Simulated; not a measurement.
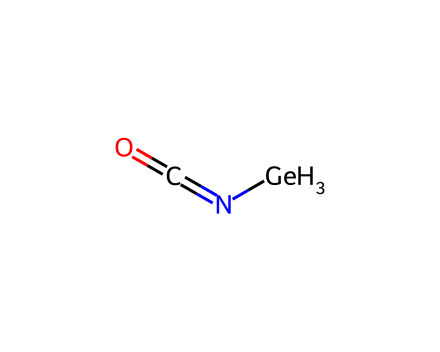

The drawing above gives the connectivity. The geometry was computed by an optimisation with PBE0-D4/def2-TZVP.

Describe the 3D structure.

The molecule is CH3GeNO. SMILES: `O=C=[N][GeH3]`. The point group is Cs. Coordination: 1 C linear; 1 N bent; 1 Ge tetrahedral.

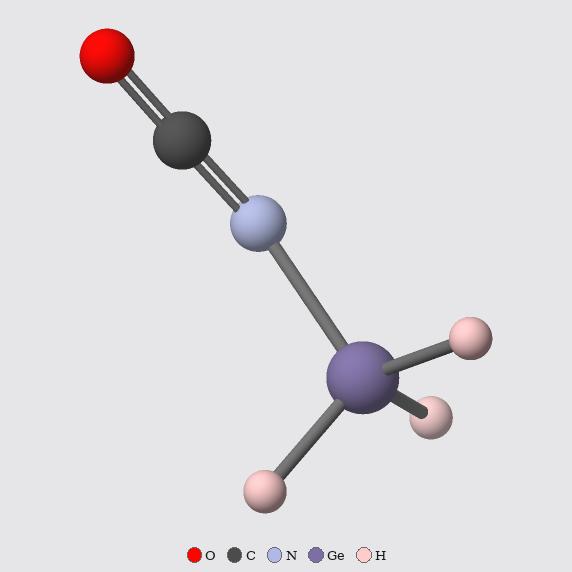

Time and hardware: the PBE0-D4/def2-TZVP relaxation behind this (7 atoms in its input) took 21 s of wall time on 2 threads of AMD EPYC 7R13. The host was shared, so the time is rough. The program was a development build.
